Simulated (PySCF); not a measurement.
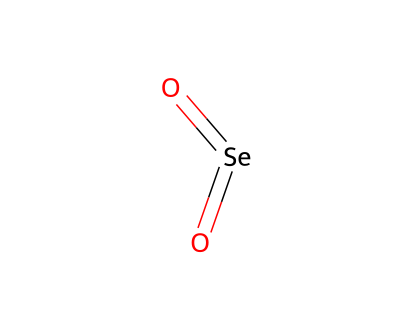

The picture comes from a calculation with PySCF.

Skeletal drawing of a molecule.

Transcribe the drawing into SMILES.

O=[Se]=O

What is the molecular formula?

SeO2.

An optimisation with PBE0-D3(BJ)/def2-SVP gave a structure of which point group?

C2v.

Run time: the PBE0-D3(BJ)/def2-SVP geometry optimisation behind this (3 atoms in its input) took 4.2 s on one thread (processor not recorded).
